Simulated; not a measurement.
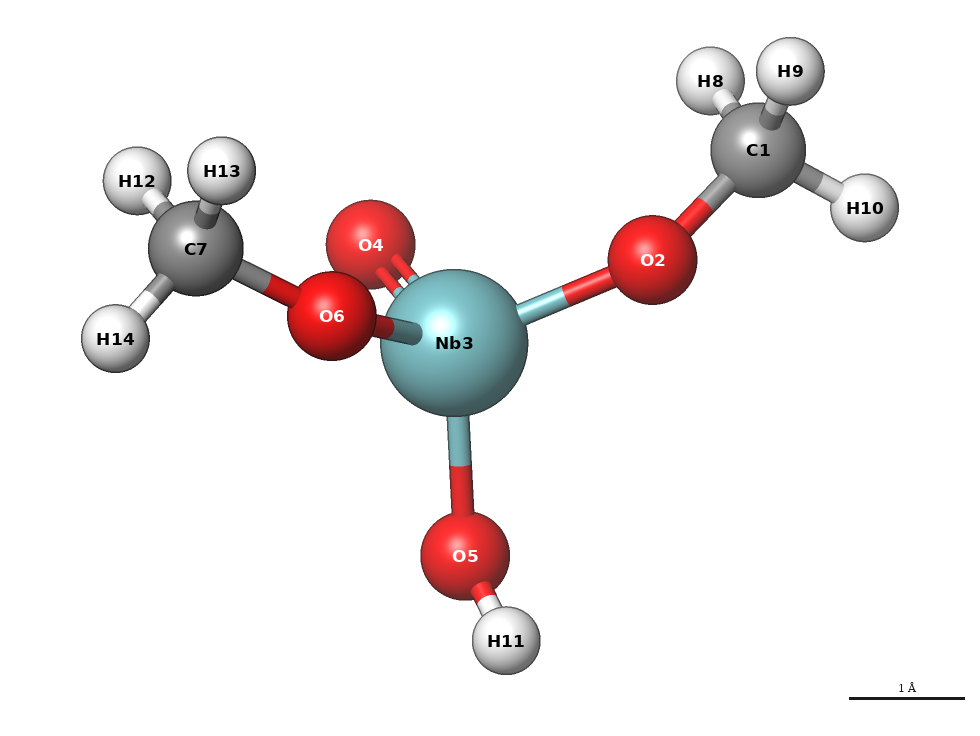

Orthographic view with a scale bar. Charge 0, singlet. Computed geometry: PBE-D4/def2-SVP optimisation. No frequency run is at hand to confirm it as a minimum.

Write Cartesian coordinates in Å in the frame of the picture: x to the right, y up, z towards the viewer, origin at the mean of the atomic positions.

```xyz
14
C2H7NbO4
C    2.52   1.06  -0.69
O    1.59   0.11  -0.23
Nb  -0.13  -0.62  -0.55
O   -0.86   0.24  -1.85
O   -0.04  -2.47  -1.06
O   -1.20  -0.38   1.01
C   -2.39   0.21   1.48
H    2.10   1.67  -1.52
H    2.80   1.75   0.14
H    3.44   0.56  -1.04
H    0.32  -3.21  -0.54
H   -2.90   0.80   0.69
H   -2.16   0.88   2.33
H   -3.09  -0.58   1.84
```

The calculation behind this (14 atoms in its input) took 67 s of wall time on one NVIDIA H100 GPU, with 2 threads (processor not recorded). The GPU was shared, and the program was a development build.
